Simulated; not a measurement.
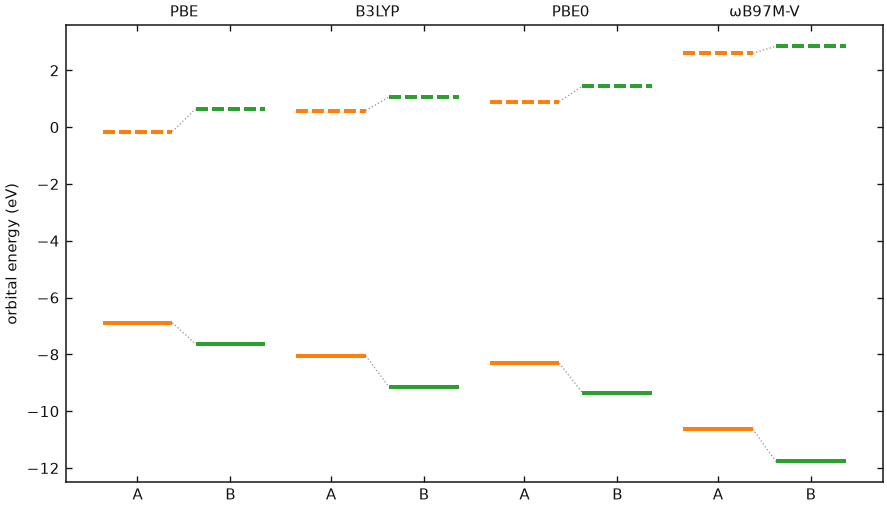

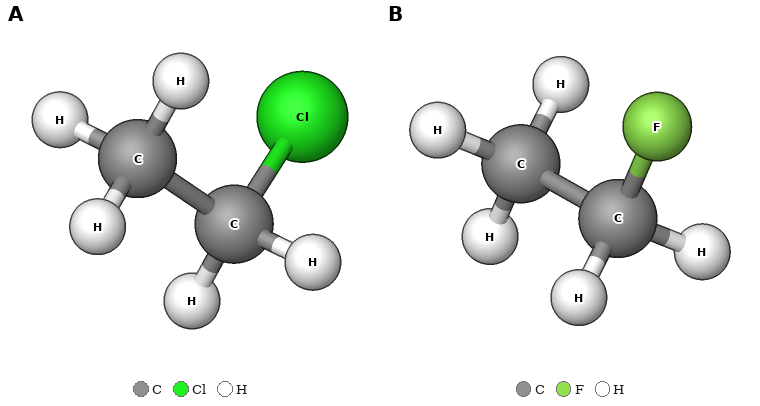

One change: A, C₂H₅Cl (SMILES CCCl), becomes B, C₂H₅F (SMILES CCF). Cl on C is replaced by F. HOMO (solid) and LUMO (dashed) computed in def2-TZVPP at PBE0-D4/def2-TZVP geometries, both minima by their frequencies, gas phase. Empty levels above zero depend strongly on the basis.

What does the change do to HOMO and LUMO?

PBE: the HOMO falls by 0.76 eV, the LUMO rises by 0.80 eV, and the separation goes from 6.72 to 8.28 eV. B3LYP: the HOMO falls by 1.10 eV, the LUMO rises by 0.48 eV, and the separation goes from 8.63 to 10.21 eV. PBE0: the HOMO falls by 1.05 eV, the LUMO rises by 0.54 eV, and the separation goes from 9.21 to 10.79 eV. ωB97M-V: the HOMO falls by 1.14 eV, the LUMO rises by 0.25 eV, and the separation goes from 13.23 to 14.62 eV.

Do the functionals agree on the effect?

They agree on the direction for both levels; the HOMO shift lies between −1.14 and −0.76 eV and the LUMO shift between 0.25 and 0.80 eV, while the separations themselves differ by up to 6.5 eV between functionals.
